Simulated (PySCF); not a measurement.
**Two runs on CHClF4Si**

System: CHClF4Si.
Method of run 1: TDDFT LDA/def2-SVPD, vertical, gas phase, core orbitals frozen in the response (PySCF 2.14.0).

The geometry comes from this level: PBE0-D3(BJ)/def2-SVP. Text and figures count atoms from 1; the logs count them from 0 in places.

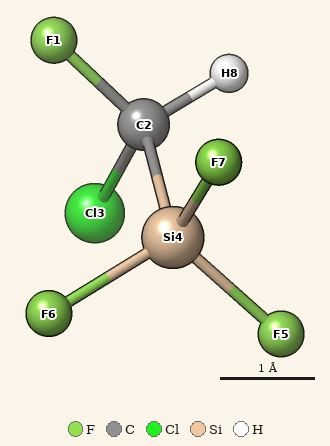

The structure (ball-and-stick view, seen at an oblique angle; atoms are numbered from 1 in the order of the input). Bond lengths as drawn: C–Cl 1.78 Å, C–F 1.36 Å, C–H 1.10 Å, C–Si 1.88 Å and F–Si 1.59 to 1.60 Å.

### Input, run 1
```
{"job": {"kind": "uv", "xc": "LDA", "basis": "def2-SVPD", "ip": true}, "charge": 0, "multiplicity": 1}
F     -0.571292     1.233410    -0.582087
C     -0.751895     0.231655     0.314090
Cl     0.420595    -1.080284     0.031628
Si    -2.481571    -0.488666     0.143076
F     -2.698215    -1.639460     1.227629
F     -2.722300    -1.085327    -1.315012
F     -3.570368     0.650637     0.407587
H     -0.551565     0.617053     1.327325
```

The first line tells a small driver script what to run in PySCF; the rest is the geometry in Å.

Launched with:
```bash
OMP_NUM_THREADS=1 python <driver script> task.json out
```

Hardware: 1 CPU thread, shared host.

### Output (run 1)
```
coarse grid: 9304 points
cycle   1  E = -1181.7296852648  dE =  7.588e-01  |g| = 8.220e-01  |ddm| = 4.121e+00
cycle   2  E = -1181.2933254705  dE =  4.364e-01  |g| = 1.835e+00  |ddm| = 2.291e+00
cycle   3  E = -1181.8463746074  dE = -5.530e-01  |g| = 8.973e-02  |ddm| = 1.458e+00
cycle   4  E = -1181.8477107009  dE = -1.336e-03  |g| = 5.660e-02  |ddm| = 2.079e-01
cycle   5  E = -1181.8484080072  dE = -6.973e-04  |g| = 1.678e-02  |ddm| = 6.429e-02
cycle   6  E = -1181.8484589582  dE = -5.095e-05  |g| = 4.356e-03  |ddm| = 1.914e-02
cycle   7  E = -1181.8484626161  dE = -3.658e-06  |g| = 1.201e-03  |ddm| = 5.239e-03
final grid: 86672 points
cycle   8  E = -1181.9302893850  dE = -2.445e-05  |g| = 2.980e-03  |ddm| = 3.676e-02
cycle   9  E = -1181.9302846625  dE =  4.722e-06  |g| = 5.872e-03  |ddm| = 7.713e-03
cycle  10  E = -1181.9302910718  dE = -6.409e-06  |g| = 4.687e-04  |ddm| = 4.785e-03
cycle  11  E = -1181.9302911149  dE = -4.303e-08  |g| = 1.666e-04  |ddm| = 7.946e-04
cycle  12  E = -1181.9302911207  dE = -5.856e-09  |g| = 4.317e-05  |ddm| = 2.205e-04
cycle  13  E = -1181.9302911211  dE = -3.392e-10  |g| = 1.455e-05  |ddm| = 5.335e-05
converged SCF energy = -1181.9302911211

Static polarisability (au): isotropic 52.532, principal 46.295 50.051 61.251

Singlet excitations
state   eV       nm        f      main configurations
  1   6.4037    193.6   0.01566   H->L 0.98
  2   6.7931    182.5   0.00073   H->L+1 0.96
  3   7.0886    174.9   0.00173   H->L+2 0.96
  4   7.1857    172.5   0.01035   H-1->L 0.93
  5   7.5818    163.5   0.01555   H-1->L+1 0.86
  6   7.8453    158.0   0.00509   H-1->L+2 0.86
  7   8.0193    154.6   0.00318   H->L+3 0.46, H-2->L 0.45
  8   8.1527    152.1   0.05777   H->L+3 0.49, H-2->L 0.30, H-3->L 0.08
  9   8.4622    146.5   0.00792   H->L+4 0.85
 10   8.5531    145.0   0.01595   H-2->L+1 0.85, H-3->L 0.08

Triplet excitations (Tamm-Dancoff, eV): 5.8458 6.5118 6.5937 6.8929
Vertical ionisation energy (delta-SCF) = 11.3600 eV
Vertical electron affinity (delta-SCF) = -0.5616 eV
```

The input of run 2 differs as follows (lines with − go, lines with + come):
```diff
-"xc": "LDA"
+"xc": "B3LYP"
```

How does run 2 compare with run 1?

The total energies belong to different methods, so their difference says nothing on which is more stable or more accurate. The HOMO goes from −7.92 to −9.02 eV. The LUMO goes from −1.85 to −0.91 eV. The lowest excitation goes from 6.40 to 6.84 eV. The strongest computed line goes from 8.15 to 8.74 eV (the strongest in each run, whichever transition that is). The functional changes from LDA to B3LYP. Exact exchange removes part of the self-interaction error of semilocal functionals, which pushes filled and empty levels apart. The number of SCF iterations is the same.

### Output (run 2)
```
coarse grid: 9304 points
cycle   1  E = -1187.1589206768  dE =  7.864e-01  |g| = 9.405e-01  |ddm| = 3.978e+00
cycle   2  E = -1186.8691805404  dE =  2.897e-01  |g| = 1.633e+00  |ddm| = 2.378e+00
cycle   3  E = -1187.3142396796  dE = -4.451e-01  |g| = 5.683e-02  |ddm| = 1.297e+00
cycle   4  E = -1187.3147427475  dE = -5.031e-04  |g| = 3.399e-02  |ddm| = 1.424e-01
cycle   5  E = -1187.3149749419  dE = -2.322e-04  |g| = 1.025e-02  |ddm| = 4.120e-02
cycle   6  E = -1187.3149920411  dE = -1.710e-05  |g| = 2.107e-03  |ddm| = 1.183e-02
cycle   7  E = -1187.3149928170  dE = -7.759e-07  |g| = 5.400e-04  |ddm| = 2.543e-03
final grid: 86672 points
cycle   8  E = -1187.4466846538  dE = -1.728e-05  |g| = 4.387e-03  |ddm| = 3.414e-02
cycle   9  E = -1187.4466789338  dE =  5.720e-06  |g| = 7.039e-03  |ddm| = 9.092e-03
cycle  10  E = -1187.4466883248  dE = -9.391e-06  |g| = 2.817e-04  |ddm| = 5.652e-03
cycle  11  E = -1187.4466883414  dE = -1.658e-08  |g| = 9.477e-05  |ddm| = 4.818e-04
cycle  12  E = -1187.4466883430  dE = -1.613e-09  |g| = 4.433e-05  |ddm| = 1.433e-04
cycle  13  E = -1187.4466883434  dE = -4.186e-10  |g| = 8.285e-06  |ddm| = 4.876e-05
converged SCF energy = -1187.4466883434

Static polarisability (au): isotropic 49.921, principal 44.218 47.454 58.090

Singlet excitations
state   eV       nm        f      main configurations
  1   6.8441    181.2   0.01315   H->L 0.93
  2   7.5273    164.7   0.00343   H->L+1 0.65, H-1->L 0.24
  3   7.5528    164.2   0.00429   H-1->L 0.70, H->L+1 0.24
  4   7.8924    157.1   0.00263   H->L+2 0.91
  5   8.3226    149.0   0.02454   H-1->L+1 0.92
  6   8.6274    143.7   0.01128   H-1->L+2 0.70, H-2->L 0.20
  7   8.7400    141.9   0.05298   H->L+3 0.92
  8   8.9181    139.0   0.05123   H-2->L 0.62, H-3->L 0.17, H-1->L+2 0.16
  9   9.1439    135.6   0.01147   H->L+4 0.90
 10   9.3471    132.6   0.01567   H-2->L+1 0.72, H-2->L+2 0.17

Triplet excitations (Tamm-Dancoff, eV): 6.1578 6.7860 7.2003 7.6199
Vertical ionisation energy (delta-SCF) = 11.6510 eV
```

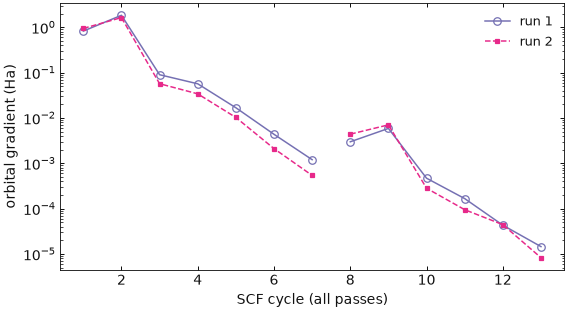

Convergence of the two runs: orbital gradient against the SCF cycle. A break in a curve parts two SCF passes (coarse and final grid). Run 1 takes 13 cycles in all, and run 2 takes 13.

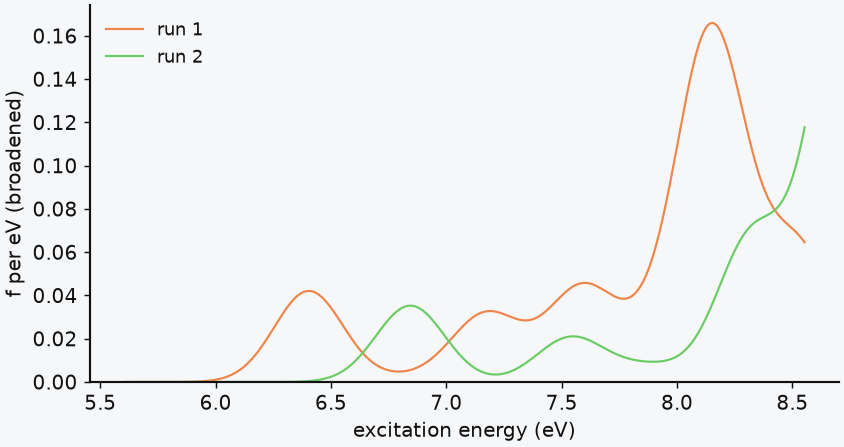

Absorption of the two runs from their computed states, each broadened by a Gaussian of 0.35 eV full width; the range ends where the shorter list of states ends.

### The two runs side by side

| quantity | run 1 | run 2 |
| --- | --- | --- |
| outcome | converged | converged |
| total energy (hartree) | −1181.930291 | −1187.446688 |
| HOMO (eV) | −7.92 | −9.02 |
| LUMO (eV) | −1.85 | −0.91 |
| dipole moment (D) | 1.50 | 1.51 |
| lowest excitation (eV) | 6.40 | 6.84 |
| SCF iterations | 13 | 13 |
| strongest computed line (eV) | 8.15 | 8.74 |
| basis functions | 171 | 171 |
| wall time (shared host) | 1.9 min | 2 min |

Hardware for the timed runs behind this: one thread of Arm Neoverse N1. The machines were shared with other jobs.
